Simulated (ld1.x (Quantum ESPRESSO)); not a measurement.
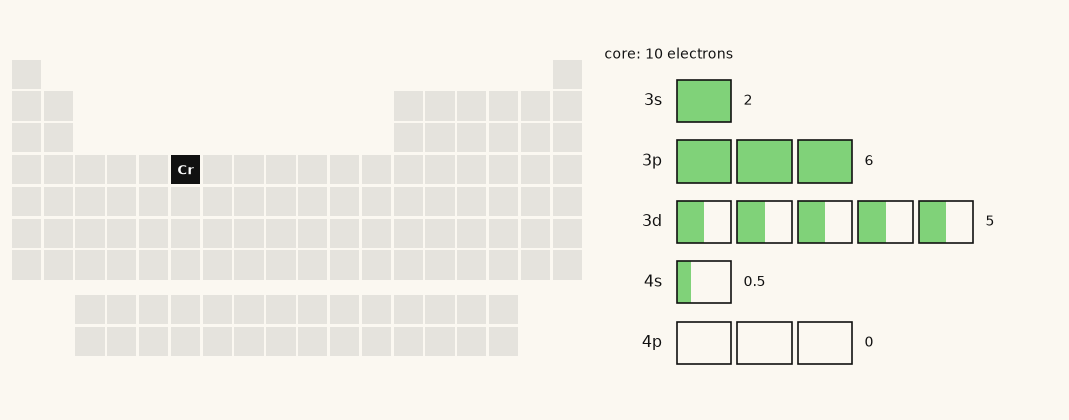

Figure 1. Left, the place of chromium in the periodic table; right, the valence shells of the reference configuration: a box for each of the 2l + 1 orbitals, shaded by the share of the shell that is filled, with the electron count at the right.

**Pseudopotential generation for Cr (part 1 of 2)**

- system: chromium (Cr, Z = 24), core [Ne], reference valence 3s2 3p6 3d5 4s0.5 4p0 (an ion of charge +0.5), valence charge 14.
- method: RRKJ potential, PBE, scalar-relativistic, made with ld1.x (Quantum ESPRESSO) 7.5

## Input file
```
 &input
   title='Cr', zed=24., rel=1, dft='PBE', iswitch=3,
   config='[Ar] 3d5 4s0.5 4p0',
   nld=3, rlderiv=2.05, eminld=-8.0, emaxld=5.0, deld=0.04
 /
 &inputp
   pseudotype=2, tm=.false., rho0=0.01, lloc=2,
   nlcc=.true.,
   file_pseudopw='Cr.UPF', file_wfcaegen='ae.wfc', file_wfcncgen='nc.wfc', file_beta='beta', file_chi='chi'
 /
3
3S  1  0   2.00   0.00  0.85  0.85  0.0
3P  2  1   6.00   0.00  1.55  1.55  0.0
3D  3  2   5.00   0.00  1.90  1.90  0.0
 &test
   configts(1)='3s2 3p6 3d5 4s0.5 4p0'
 /
```

## Input of the test run
```
 &input
   title='Cr', zed=24., rel=1, dft='PBE', iswitch=2,
   config='[Ar] 3d5 4s0.5 4p0'
 /
 &test
   file_pseudo='Cr.UPF', nconf=8,
   configts(1)='3s2 3p6 3d5 4s0.5 4p0',
   configts(2)='3s2 3p6 3d5 4s1 4p0',
   configts(3)='3s2 3p6 3d5 4s0 4p0',
   configts(4)='3s2 3p6 3d4 4s0 4p0',
   configts(5)='3s2 3p6 3d3 4s0 4p0',
   configts(6)='3s2 3p6 3d5 4s0 4p1',
   configts(7)='3s1 3p6 3d5 4s1 4p0',
   configts(8)='3s2 3p6 3d5.5 4s0.5 4p0'
 /
```

Command:
```bash
ld1.x < Cr.in > Cr.out
```

## Log
```
     Program LD1 v.7.5
     --------------------------- All-electron run ----------------------------

     Cr
     scalar relativistic calculation

     atomic number is 24.00
     dft =PBE   lsd =0 sic =0 latt =0  beta=0.20 tr2=1.0E-14
     Exchange-correlation= PBE
                           (   1   4   3   4   0   0   0)
     mesh =1183 r(mesh) =  99.18097 a.u. xmin = -7.00 dx = 0.01250
     1 Ry =  13.60569312 eV, c = 137.03599908

     n l     nl                  e(Ry)          e(Ha)          e(eV)
     1 0     1S 1( 2.00)      -432.4861      -216.2431     -5884.2736
     2 0     2S 1( 2.00)       -49.2685       -24.6342      -670.3316
     2 1     2P 1( 6.00)       -41.4455       -20.7228      -563.8950
     3 0     3S 1( 2.00)        -5.6799        -2.8400       -77.2791
     3 1     3P 1( 6.00)        -3.5832        -1.7916       -48.7518
     3 2     3D 1( 5.00)        -0.4561        -0.2280        -6.2053
     4 0     4S 1( 0.50)        -0.5044        -0.2522        -6.8632
     4 1     4P 1( 0.00)        -0.2469        -0.1234        -3.3588

     final scf error:  6.8E-16 reached in  36 iterations

     Etot =   -2100.859459 Ry,   -1050.429729 Ha,  -28583.649091 eV

     Ekin =    2122.134540 Ry,    1061.067270 Ha,   28873.111315 eV
     Encl =   -5007.956735 Ry,   -2503.978368 Ha,  -68136.722510 eV
     Eh   =     882.068440 Ry,     441.034220 Ha,   12001.152511 eV
     Exc  =     -97.105704 Ry,     -48.552852 Ha,   -1321.190407 eV

     normalization and overlap integrals

     s(1S/1S) =  1.000000  <r> =   0.0636  <r2> =    0.0054  r(max) =   0.0417
     s(2S/2S) =  1.000000  <r> =   0.2931  <r2> =    0.1015  r(max) =   0.2428
     s(2P/2P) =  1.000000  <r> =   0.2598  <r2> =    0.0831  r(max) =   0.1988
     s(3S/3S) =  1.000000  <r> =   0.9026  <r2> =    0.9416  r(max) =   0.7764
     s(3P/3P) =  1.000000  <r> =   0.9671  <r2> =    1.1061  r(max) =   0.7961
     s(3D/3D) =  1.000000  <r> =   1.4631  <r2> =    2.9948  r(max) =   0.8369
     s(4S/4S) =  1.000000  <r> =   3.2367  <r2> =   12.0994  r(max) =   2.6763
     s(4P/4P) =  1.000000  <r> =   4.4007  <r2> =   22.6075  r(max) =   3.5235

     ------------------------ End of All-electron run ------------------------

     --------------------- Generating NC pseudopotential ---------------------

      Generating local pot.: lloc=2, matching radius rcloc =   1.9000

      Computing core charge for nlcc:

       r > 0.45 : true rho core
       r < 0.45 : rho core = a sin(br)/r    a=  33.71  b=   5.91

      Integrated core pseudo-charge :   3.90

      Wfc   3S  rcut= 0.858  Estimated cut-off energy=       62.64 Ry
      Using 4 Bessel functions for this wfc, rho(0) = 0.010
      This function has    0 nodes for 0 < r <    0.858

      Wfc   3P  rcut= 1.564  Estimated cut-off energy=       74.75 Ry
      This function has    0 nodes for 0 < r <    1.564

     ------------------- End of pseudopotential generation -------------------

     --------------------------- All-electron run ----------------------------

     Cr
     scalar relativistic calculation

     atomic number is 24.00
     dft =PBE   lsd =0 sic =0 latt =0  beta=0.20 tr2=1.0E-14
     Exchange-correlation= PBE
                           (   1   4   3   4   0   0   0)
     mesh =1183 r(mesh) =  99.18097 a.u. xmin = -7.00 dx = 0.01250
     1 Ry =  13.60569312 eV, c = 137.03599908

     n l     nl                  e(Ry)          e(Ha)          e(eV)
     1 0     1S 1( 2.00)      -432.4861      -216.2431     -5884.2736
     2 0     2S 1( 2.00)       -49.2685       -24.6342      -670.3316
     2 1     2P 1( 6.00)       -41.4455       -20.7228      -563.8950
     3 0     3S 1( 2.00)        -5.6799        -2.8400       -77.2791
     3 1     3P 1( 6.00)        -3.5832        -1.7916       -48.7518
     3 2     3D 1( 5.00)        -0.4561        -0.2280        -6.2053
     4 0     4S 1( 0.50)        -0.5044        -0.2522        -6.8632
     4 1     4P 1( 0.00)        -0.2469        -0.1234        -3.3588

     final scf error:  6.8E-16 reached in  36 iterations

     Etot =   -2100.859459 Ry,   -1050.429729 Ha,  -28583.649091 eV

     Ekin =    2122.134540 Ry,    1061.067270 Ha,   28873.111315 eV
     Encl =   -5007.956735 Ry,   -2503.978368 Ha,  -68136.722510 eV
     Eh   =     882.068440 Ry,     441.034220 Ha,   12001.152511 eV
     Exc  =     -97.105704 Ry,     -48.552852 Ha,   -1321.190407 eV

     normalization and overlap integrals

     s(1S/1S) =  1.000000  <r> =   0.0636  <r2> =    0.0054  r(max) =   0.0417
     s(2S/2S) =  1.000000  <r> =   0.2931  <r2> =    0.1015  r(max) =   0.2428
     s(2P/2P) =  1.000000  <r> =   0.2598  <r2> =    0.0831  r(max) =   0.1988
     s(3S/3S) =  1.000000  <r> =   0.9026  <r2> =    0.9416  r(max) =   0.7764
     s(3P/3P) =  1.000000  <r> =   0.9671  <r2> =    1.1061  r(max) =   0.7961
     s(3D/3D) =  1.000000  <r> =   1.4631  <r2> =    2.9948  r(max) =   0.8369
     s(4S/4S) =  1.000000  <r> =   3.2367  <r2> =   12.0994  r(max) =   2.6763
     s(4P/4P) =  1.000000  <r> =   4.4007  <r2> =   22.6075  r(max) =   3.5235

     ------------------------ End of All-electron run ------------------------

     Computing logarithmic derivative in   2.04565

       Warning: n=1, l=0 expected 0 nodes, found 1
       Setting wfc to zero for this iteration
       (This warning will only be printed once per wavefunction)

       Warning: n=2, l=1 expected 0 nodes, found 1
       Setting wfc to zero for this iteration
       (This warning will only be printed once per wavefunction)

     Computing logarithmic derivative in   2.04565
     Computing the partial wave expansion
     R is outside the sphere for l=    0 j= 0.00
     R is outside the sphere for l=    1 j= 0.00
       no projector for channel:   2

     ---------------------- Testing the pseudopotential ----------------------

     Cr
     scalar relativistic calculation

     atomic number is 24.00   valence charge is 14.00
     dft =PBE   lsd =0 sic =0 latt =0  beta=0.20 tr2=1.0E-14
     mesh =1183 r(mesh) =  99.18097 xmin = -7.00 dx = 0.01250

     n l     nl             e AE (Ry)        e PS (Ry)    De AE-PS (Ry)
     1 0     3S   1( 2.00)       -5.67991       -5.67991       -0.00000
     2 1     3P   1( 6.00)       -3.58319       -3.58319       -0.00000
     3 2     3D   1( 5.00)       -0.45608       -0.45608        0.00000
     2 0     4S   1( 0.50)       -0.50443       -0.48076       -0.02367  !
     3 1     4P   1( 0.00)       -0.24687       -0.23495       -0.01192  !

     eps = 2.0E-16  iter = 15

     Etot =   -2100.859459 Ry,   -1050.429729 Ha,  -28583.649091 eV
     Etotps =  -180.683864 Ry,     -90.341932 Ha,   -2458.329199 eV

     Ekin =      78.581038 Ry,      39.290519 Ha,    1069.149488 eV
     Encl =    -394.915356 Ry,    -197.457678 Ha,   -5373.097144 eV
     Ehrt =     140.353245 Ry,      70.176622 Ha,    1909.603176 eV
     Ecxc =     -31.136352 Ry,     -15.568176 Ha,    -423.631656 eV
     (Ecc =     -10.357297 Ry,      -5.178648 Ha,    -140.918201 eV)
     Epseu=      26.433562 Ry,      13.216781 Ha,     359.646938 eV

     ---------------------- End of pseudopotential test ----------------------
```

## Output of the test run (extracts)
```
     ---------------------- Testing the pseudopotential ----------------------

     Cr
     scalar relativistic calculation

     atomic number is 24.00   valence charge is 14.00
     dft =PBE   lsd =0 sic =0 latt =0  beta=0.20 tr2=1.0E-14
     mesh =1183 r(mesh) =  99.18097 xmin = -7.00 dx = 0.01250

     n l     nl             e AE (Ry)        e PS (Ry)    De AE-PS (Ry)
     1 0     3S   1( 2.00)       -5.67991       -5.67991       -0.00000
     2 1     3P   1( 6.00)       -3.58319       -3.58319       -0.00000
     3 2     3D   1( 5.00)       -0.45608       -0.45608        0.00000
     2 0     4S   1( 0.50)       -0.50443       -0.48076       -0.02367  !
     3 1     4P   1( 0.00)       -0.24687       -0.23495       -0.01192  !

     eps = 9.5E-15  iter = 20

     Etot =   -2100.859459 Ry,   -1050.429729 Ha,  -28583.649091 eV
     Etotps =  -180.683863 Ry,     -90.341931 Ha,   -2458.329190 eV

     Ekin =      78.581039 Ry,      39.290519 Ha,    1069.149499 eV
     Encl =    -394.915356 Ry,    -197.457678 Ha,   -5373.097146 eV
     Ehrt =     140.353245 Ry,      70.176622 Ha,    1909.603174 eV
     Ecxc =     -31.136352 Ry,     -15.568176 Ha,    -423.631656 eV
     (Ecc =     -10.357297 Ry,      -5.178648 Ha,    -140.918201 eV)
     Epseu=      26.433563 Ry,      13.216781 Ha,     359.646940 eV

     ---------------------- End of pseudopotential test ----------------------

     ---------------------- Testing the pseudopotential ----------------------

     Cr
     scalar relativistic calculation

     atomic number is 24.00   valence charge is 14.00
     dft =PBE   lsd =0 sic =0 latt =0  beta=0.20 tr2=1.0E-14
     mesh =1183 r(mesh) =  99.18097 xmin = -7.00 dx = 0.01250

     n l     nl             e AE (Ry)        e PS (Ry)    De AE-PS (Ry)
     1 0     3S   1( 2.00)       -5.43824       -5.43954        0.00130
     2 1     3P   1( 6.00)       -3.33999       -3.34153        0.00154
     3 2     3D   1( 5.00)       -0.21409       -0.21517        0.00108
     2 0     4S   1( 1.00)       -0.29450       -0.27237       -0.02214  !
     3 1     4P   1( 0.00)       -0.07265       -0.06264       -0.01002  !

     eps = 4.0E-15  iter = 28

     Etot =   -2101.058399 Ry,   -1050.529200 Ha,  -28586.355814 eV
     Etotps =  -180.871345 Ry,     -90.435672 Ha,   -2460.880008 eV
     dEtot_ae =      -0.198940 Ry
     dEtot_ps =      -0.187482 Ry,   Delta E=      -0.011459 Ry

     Ekin =      78.284427 Ry,      39.142214 Ha,    1065.113896 eV
     Encl =    -398.167814 Ry,    -199.083907 Ha,   -5417.349087 eV
     Ehrt =     143.667199 Ry,      71.833600 Ha,    1954.691823 eV
     Ecxc =     -31.260188 Ry,     -15.630094 Ha,    -425.316518 eV
     (Ecc =     -10.357297 Ry,      -5.178648 Ha,    -140.918201 eV)
     Epseu=      26.605030 Ry,      13.302515 Ha,     361.979879 eV

     ---------------------- End of pseudopotential test ----------------------

     ---------------------- Testing the pseudopotential ----------------------

     Cr
     scalar relativistic calculation

     atomic number is 24.00   valence charge is 14.00
     dft =PBE   lsd =0 sic =0 latt =0  beta=0.20 tr2=1.0E-14
     mesh =1183 r(mesh) =  99.18097 xmin = -7.00 dx = 0.01250

     n l     nl             e AE (Ry)        e PS (Ry)    De AE-PS (Ry)
     1 0     3S   1( 2.00)       -5.95220       -5.95081       -0.00139
     2 1     3P   1( 6.00)       -3.85684       -3.85524       -0.00160
     3 2     3D   1( 5.00)       -0.72577       -0.72476       -0.00101
     2 0     4S   1( 0.00)       -0.73147       -0.70608       -0.02538  !
     3 1     4P   1( 0.00)       -0.44104       -0.42846       -0.01258  !

     eps = 3.9E-15  iter = 16

     Etot =   -2100.551196 Ry,   -1050.275598 Ha,  -28579.454958 eV
     Etotps =  -180.387791 Ry,     -90.193895 Ha,   -2454.300927 eV
     dEtot_ae =       0.308263 Ry
     dEtot_ps =       0.296072 Ry,   Delta E=       0.012191 Ry

     Ekin =      78.885082 Ry,      39.442541 Ha,    1073.286219 eV
     Encl =    -391.243503 Ry,    -195.621752 Ha,   -5323.139041 eV
     Ehrt =     136.758976 Ry,      68.379488 Ha,    1860.700659 eV
     Ecxc =     -31.003557 Ry,     -15.501778 Ha,    -421.824877 eV
     (Ecc =     -10.357297 Ry,      -5.178648 Ha,    -140.918201 eV)
     Epseu=      26.215211 Ry,      13.107605 Ha,     356.676114 eV

     ---------------------- End of pseudopotential test ----------------------

     ---------------------- Testing the pseudopotential ----------------------

     Cr
     scalar relativistic calculation

     atomic number is 24.00   valence charge is 14.00
     dft =PBE   lsd =0 sic =0 latt =0  beta=0.20 tr2=1.0E-14
     mesh =1183 r(mesh) =  99.18097 xmin = -7.00 dx = 0.01250

     n l     nl             e AE (Ry)        e PS (Ry)    De AE-PS (Ry)
     1 0     3S   1( 2.00)       -6.99316       -7.00288        0.00972  !
     2 1     3P   1( 6.00)       -4.88474       -4.89391        0.00916  !
     3 2     3D   1( 4.00)       -1.67988       -1.68335        0.00347
     2 0     4S   1( 0.00)       -1.37009       -1.34550       -0.02460  !
     3 1     4P   1( 0.00)       -0.98872       -0.96844       -0.02028  !

     eps = 1.6E-15  iter = 14

     Etot =   -2099.371357 Ry,   -1049.685678 Ha,  -28563.402430 eV
     Etotps =  -179.206110 Ry,     -89.603055 Ha,   -2438.223337 eV
     dEtot_ae =       1.488102 Ry
     dEtot_ps =       1.477753 Ry,   Delta E=       0.010349 Ry

     Ekin =      76.285220 Ry,      38.142610 Ha,    1037.913287 eV
     Encl =    -375.880185 Ry,    -187.940093 Ha,   -5114.110450 eV
     Ehrt =     123.873690 Ry,      61.936845 Ha,    1685.387408 eV
     Ecxc =     -30.128515 Ry,     -15.064258 Ha,    -409.919334 eV
     (Ecc =     -10.357297 Ry,      -5.178648 Ha,    -140.918201 eV)
     Epseu=      26.643681 Ry,      13.321841 Ha,     362.505753 eV

     ---------------------- End of pseudopotential test ----------------------
```

(Continued in part 2.) Outcome of the run: generated; the pseudo-atom misses its reference levels by up to 0.32 eV (4s, which has no pseudo-wave of its own); ld1.x warns of wrong node counts.

The run behind this needed 2.1 s (wall time) on one thread (processor not recorded).
